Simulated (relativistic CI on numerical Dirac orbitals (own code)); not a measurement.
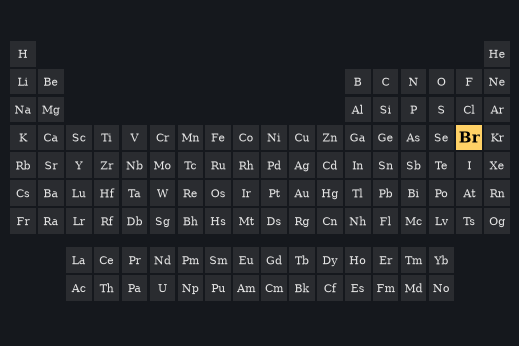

**Figure 1.** The place of bromine in the periodic table.

## Br: relativistic CI calculation

Br. Level asked for: Dirac-Coulomb-Breit CI, KLI orbitals optimised for each configuration, model QED (radiative potential, 1s self-energy scaled to tabulated hydrogen-like ionisation energies), numerical settings as typed (relativistic CI on numerical Dirac orbitals, in-house).

**Input**
```
atom Br  Z=35  charge=0  electrons=35
nucleus A=79  rms_radius_fm=4.1629
hamiltonian dirac-coulomb  breit=on  qed=on  c_scale=1
orbitals kli  potential=per-configuration
slater_scale 1
correlation none
mixing on
grid step=0.0125 r_max=149
scf mixing=0.4 start=green max_iterations=55 tolerance=2e-08 node_fill=0.05
configurations
  [Ar] 3d10 4s2 2d5
end
```

The run was one of a batch that the task file lists, launched with:
```bash
python <driver script> task.json out
```

The program writes its results to a structured record and prints no log; tables and figures of this report are taken from that record.

**What the run reported**

- outcome: refused by the program
- hardware: 1 CPU thread, shared host

**Diagnosis**

This input holds a deliberate fault: configuration. The program refused the input; the driver noted: configuration [Ar] 3d10 4s2 2d5: l must be smaller than n.
